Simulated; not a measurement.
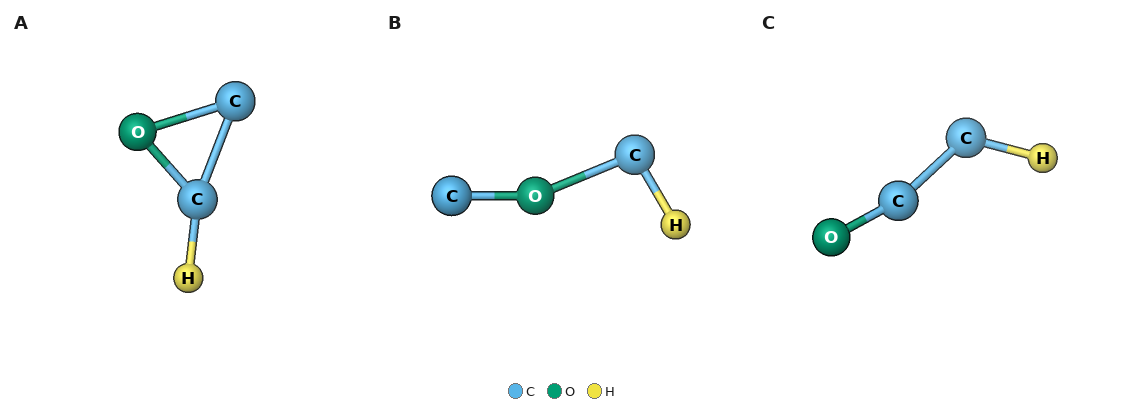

3 stationary structures of one formula. State: charge +1, singlet. Geometries: PBE0-D4/def2-TZVP. Electronic energies: PBE-D4/def2-TZVPP, without zero-point energy. No frequency run is at hand to confirm each as a minimum.

> Rank them by energy, lowest first.

C is lowest; A lies 89.4 kJ/mol above it (Cs), B lies 230.4 kJ/mol above it (Cs).

Run times: 3 timed runs behind this (PBE-D4/def2-TZVPP; inputs of 4 atoms) took 0.6 to 0.7 s of wall time each, on 2 threads of Arm Neoverse V2. The hosts were shared, and the program was a development build.
